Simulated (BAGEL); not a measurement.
**C2H5PSi (SMILES [SiH3]C1=CP1) at HF/6-31G(d) (density fitting with qzvpp-jkfit, spherical functions)**

What is the energy change on altering one bond length of C2H5PSi at HF/6-31G* (density fitting with qzvpp-jkfit, spherical functions)? 

The calculation is run with BAGEL 1.2.2.

## Step 1: The molecule

The species is C2H5PSi (9 atoms), meant as a singlet with charge 0. As SMILES, `[SiH3]C1=CP1`. The shape is that of a GFN2-xTB optimisation.

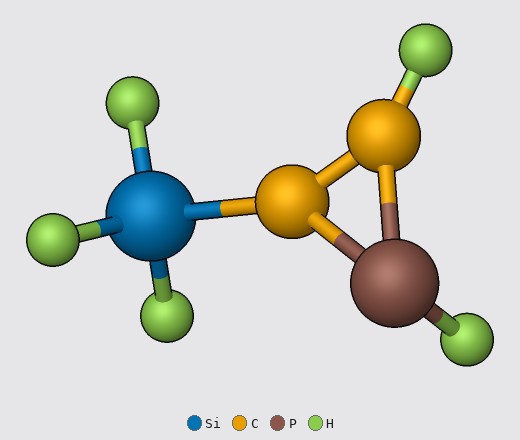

The structure, seen from a chosen angle (silicon blue, carbon amber, phosphorus brown, hydrogen green).

## Step 2: A single-point energy at HF/6-31G(d) (density fitting with qzvpp-jkfit, spherical functions)

File calc.json:

```json
{ "bagel": [

{
  "title": "molecule",
  "basis": "6-31gs.json",
  "df_basis": "qzvpp-jkfit",
  "angstrom": true,
  "geometry": [
    { "atom": "Si", "xyz": [   -0.082330,    1.204430,   -0.958740 ] },
    { "atom": "C", "xyz": [    0.188920,   -0.282160,    0.137910 ] },
    { "atom": "C", "xyz": [    0.138450,   -1.580360,    0.298580 ] },
    { "atom": "P", "xyz": [    0.766930,   -0.816020,    1.835730 ] },
    { "atom": "H", "xyz": [   -0.615400,    0.723730,   -2.234730 ] },
    { "atom": "H", "xyz": [   -1.043300,    2.077400,   -0.283250 ] },
    { "atom": "H", "xyz": [    1.205470,    1.873880,   -1.134770 ] },
    { "atom": "H", "xyz": [   -0.077210,   -2.517940,   -0.163490 ] },
    { "atom": "H", "xyz": [   -0.481530,   -0.682960,    2.502770 ] }
  ]
},
{
  "title": "hf"
},
{
  "title": "print",
  "file": "orbitals.molden",
  "orbitals": true
}

]}
```

The basis set 6-31G* is read from a file made from the Basis Set Exchange's data (not shown).

On the command line:

```sh
$ BAGEL_NUM_THREADS=1 BAGEL calc.json > calc.out
```

Log:

```text
* using 1 threads per process

  ===============================================================
  ===============================================================

  *** Geometry ***

  { "atom" : "Si", "xyz" : [     -0.155581,      2.276043,     -1.811756 ] },
  { "atom" : "C", "xyz" : [      0.357007,     -0.533205,      0.260612 ] },
  { "atom" : "C", "xyz" : [      0.261633,     -2.986448,      0.564234 ] },
  { "atom" : "P", "xyz" : [      1.449288,     -1.542054,      3.469027 ] },
  { "atom" : "H", "xyz" : [     -1.162937,      1.367651,     -4.223028 ] },
  { "atom" : "H", "xyz" : [     -1.971551,      3.925717,     -0.535265 ] },
  { "atom" : "H", "xyz" : [      2.278008,      3.541120,     -2.144405 ] },
  { "atom" : "H", "xyz" : [     -0.145906,     -4.758217,     -0.308951 ] },
  { "atom" : "H", "xyz" : [     -0.909960,     -1.290607,      4.729550 ] },

  Number of auxiliary basis functions:      496

  Since a DF basis is specified, we compute 2- and 3-index integrals:
    o Being stored without compression. Storage requirement is 0.022 GB

  Number of basis functions:       74
  Number of electrons      :       46

    * METHOD: MOLECULE                             0.24

  *** RHF ***

  === Nuclear Repulsion ===
   183.3534473122

      * DIIS with orbital gradients will be used.

  === RHF iteration (6-31gs.json) ===
      0       -708.11124653          0.01202125           0.07
      1       -708.18322579          0.00486139           0.06
      2       -708.19304803          0.00166444           0.07
      3       -708.19463944          0.00022642           0.06
      4       -708.19468860          0.00009665           0.06
      5       -708.19469794          0.00003683           0.07
      6       -708.19469963          0.00001945           0.06
      7       -708.19470004          0.00000646           0.06
      8       -708.19470012          0.00000195           0.06
      9       -708.19470012          0.00000104           0.07
     10       -708.19470013          0.00000050           0.07
     11       -708.19470013          0.00000018           0.06
     12       -708.19470013          0.00000008           0.06
     13       -708.19470013          0.00000003           0.06
     14       -708.19470013          0.00000001           0.06
     15       -708.19470013          0.00000000           0.06
    * SCF iteration converged.

    * Permanent dipole moment:
           (    0.354487,     0.052562,     0.485041) a.u.

    * METHOD: HF                                   1.20

    * METHOD: PRINT                                0.01

  ===============================================================
```

Wall time 1.6 s (1 thread of Arm Neoverse V2, shared host); peak memory 0.11 GiB.

## Step 3: The distorted shape at the same level

File input.json:

```json
{ "bagel": [

{
  "title": "molecule",
  "basis": "6-31gs.json",
  "df_basis": "qzvpp-jkfit",
  "angstrom": true,
  "geometry": [
    { "atom": "Si", "xyz": [      -0.002382,       1.276523,      -0.767373 ] },
    { "atom": "C", "xyz": [       0.268868,      -0.210067,       0.329277 ] },
    { "atom": "C", "xyz": [       0.218398,      -1.508267,       0.489947 ] },
    { "atom": "P", "xyz": [       0.846878,      -0.743927,       2.027097 ] },
    { "atom": "H", "xyz": [      -0.615400,       0.723730,      -2.234730 ] },
    { "atom": "H", "xyz": [      -0.963352,       2.149493,      -0.091883 ] },
    { "atom": "H", "xyz": [       1.285418,       1.945973,      -0.943403 ] },
    { "atom": "H", "xyz": [       0.002738,      -2.445847,       0.027877 ] },
    { "atom": "H", "xyz": [      -0.401582,      -0.610867,       2.694137 ] }
  ]
},

{ "title": "hf" },

{ "title": "print", "file": "orbitals.molden", "orbitals": true }

]}
```

The basis set 6-31G* is read from a file made from the Basis Set Exchange's data (not shown).

On the command line:

```sh
$ BAGEL_NUM_THREADS=1 BAGEL input.json > input.out
```

Log:

```text
* using 1 threads per process

  ===============================================================
  ===============================================================

  *** Geometry ***

  { "atom" : "Si", "xyz" : [     -0.004501,      2.412279,     -1.450125 ] },
  { "atom" : "C", "xyz" : [      0.508087,     -0.396969,      0.622243 ] },
  { "atom" : "C", "xyz" : [      0.412712,     -2.850212,      0.925866 ] },
  { "atom" : "P", "xyz" : [      1.600367,     -1.405818,      3.830658 ] },
  { "atom" : "H", "xyz" : [     -1.162937,      1.367651,     -4.223028 ] },
  { "atom" : "H", "xyz" : [     -1.820471,      4.061953,     -0.173634 ] },
  { "atom" : "H", "xyz" : [      2.429088,      3.677356,     -1.782773 ] },
  { "atom" : "H", "xyz" : [      0.005174,     -4.621981,      0.052680 ] },
  { "atom" : "H", "xyz" : [     -0.758880,     -1.154371,      5.091181 ] },

  Number of auxiliary basis functions:      496

  Since a DF basis is specified, we compute 2- and 3-index integrals:
    o Being stored without compression. Storage requirement is 0.022 GB

  Number of basis functions:       74
  Number of electrons      :       46

    * METHOD: MOLECULE                             0.24

  *** RHF ***

  === Nuclear Repulsion ===
   182.4961390956

      * DIIS with orbital gradients will be used.

  === RHF iteration (6-31gs.json) ===
      0       -708.09897063          0.01197051           0.07
      1       -708.17084647          0.00488861           0.06
      2       -708.18080707          0.00165090           0.06
      3       -708.18239381          0.00023825           0.06
      4       -708.18244506          0.00010260           0.06
      5       -708.18245537          0.00004076           0.06
      6       -708.18245733          0.00002041           0.06
      7       -708.18245784          0.00000661           0.06
      8       -708.18245792          0.00000214           0.06
      9       -708.18245793          0.00000116           0.07
     10       -708.18245793          0.00000054           0.06
     11       -708.18245793          0.00000021           0.06
     12       -708.18245793          0.00000009           0.06
     13       -708.18245793          0.00000003           0.06
     14       -708.18245793          0.00000001           0.06
     15       -708.18245793          0.00000000           0.06
    * SCF iteration converged.

    * Permanent dipole moment:
           (    0.286055,     0.035464,     0.304104) a.u.

    * METHOD: HF                                   1.20

    * METHOD: PRINT                                0.01

  ===============================================================
```

It took 1.6 s on 1 thread of Arm Neoverse V2, shared host; peak memory 0.11 GiB.

## Step 4: Summary of results

At HF/6-31G* (density fitting with qzvpp-jkfit, spherical functions):

```
                                                          quantity          value
                                         first shape: total energy  -708.19470 Eh
                                        first shape: dipole moment         1.53 D
                                          first shape: HOMO energy       -9.15 eV
                                          first shape: LUMO energy        3.41 eV
                                        first shape: HOMO–LUMO gap       12.56 eV
                                     distorted shape: total energy  -708.18246 Eh
                                    distorted shape: dipole moment         1.07 D
                                      distorted shape: HOMO energy       -9.22 eV
                                      distorted shape: LUMO energy        3.34 eV
                                    distorted shape: HOMO–LUMO gap       12.56 eV
energy change with the Si1–H5 bond stretched from 1.464 to 1.684 Å       0.333 eV
```

In words: With the Si1–H5 bond stretched from 1.464 to 1.684 Å the energy rises by 0.33 eV (7.7 kcal/mol). The first shape isn't relaxed at this level, so the change isn't measured from a minimum.
